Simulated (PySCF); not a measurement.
C$_{6}$H$_{10}$OSSi

```xyz
19

C     2.6206   -0.2824   -0.0823
C     1.3974   -1.0871   -0.3499
S     1.3454   -2.6959   -0.0722
C     0.1957   -0.3728   -0.7829
O     0.4811    0.8589   -1.4393
C    -0.1100    1.9239   -0.8832
C    -0.8693    1.8213    0.2133
Si   -0.9093    0.0474    0.7938
C    -2.5337   -0.9231    0.7259
H     3.4132   -0.9104    0.3150
H     2.3905    0.5148    0.6265
H     2.9571    0.1906   -1.0059
H    -0.3938   -0.9926   -1.4631
H     0.1050    2.8338   -1.4273
H    -1.3381    2.6846    0.6452
H    -0.1571   -0.2276    2.0245
H    -3.1733   -0.6522    1.5595
H    -3.0841   -0.7299   -0.1913
H    -2.3471   -1.9919    0.7863
```

Geometry: GFN2-xTB.

Method: PySCF 2.14.0, PBE0/pcSseg-1, SCF density, gas phase, non-relativistic.

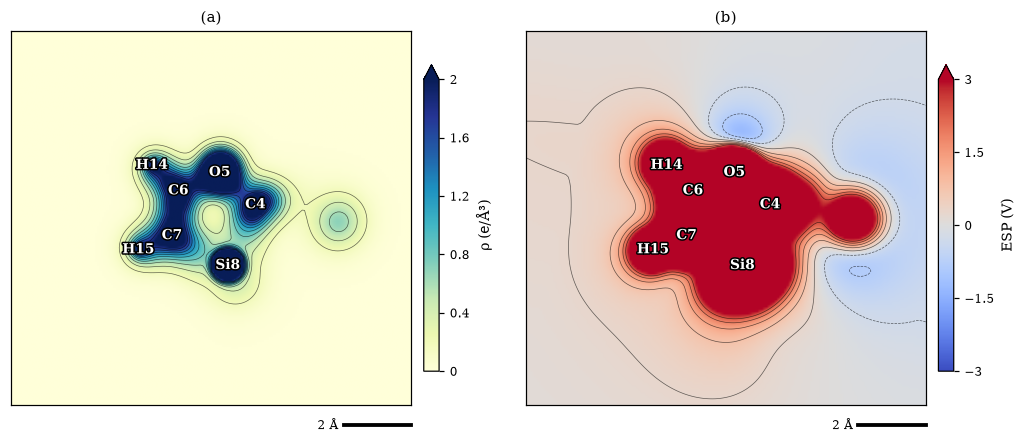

Figure 1. (a) total electron density; (b) molecular electrostatic potential on the plane of atoms C6, C7 and H15.

### Interpret the plot.

- Atoms in the plane: C, O, Si and H.
- C–C (1.34 Å): ρ is about 2.3 e/Å³ halfway.
- C–O (1.34 Å): the density is about 2.4 e/Å³ at the midpoint.
- C–Si (1.87 Å): ρ is about 0.93 e/Å³ halfway.
- C–H (1.07 Å): ρ is about 2 e/Å³ halfway.
- C–O (1.42 Å): ρ is about 2 e/Å³ halfway, with its minimum of 1.7 e/Å³ about 0.5 Å from C.
- In this plane, outside the dense part of the molecule, the potential is most negative (−1.3 V) near O5.

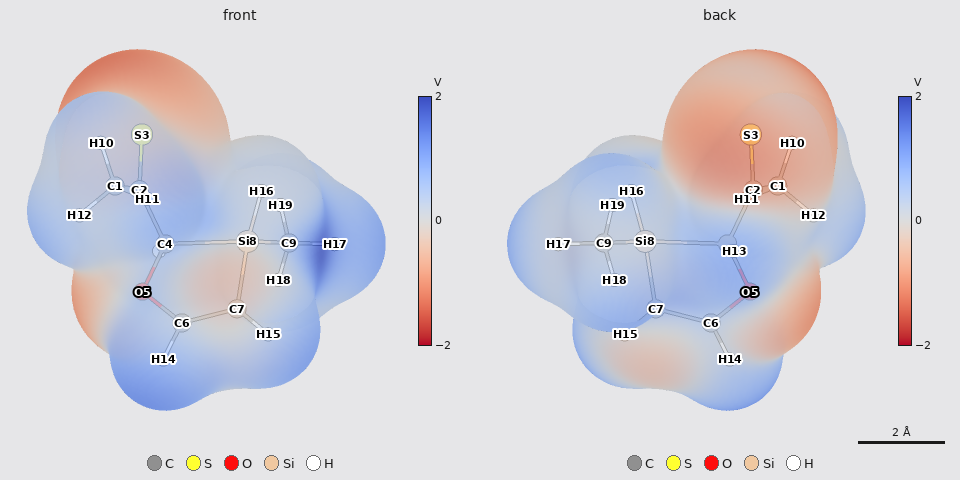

Figure 2. The molecular electrostatic potential painted on the density surface at 0.002 e/bohr³, seen from the front and from behind; red is negative and blue positive.

### Where is the surface potential most negative and most positive?

The most negative region (about −1.2 V) lies over S3, the most positive (about +1.6 V) over Si8.

### How polar is the molecule by this calculation?

Its dipole moment is 3.18 D.

Run time: the PBE0/pcSseg-1 NMR shielding run behind this (19 atoms in its input) took 3 min of wall time on one thread of AMD EPYC, with a peak memory of 0.97 GiB. The host was shared, so the time is rough.
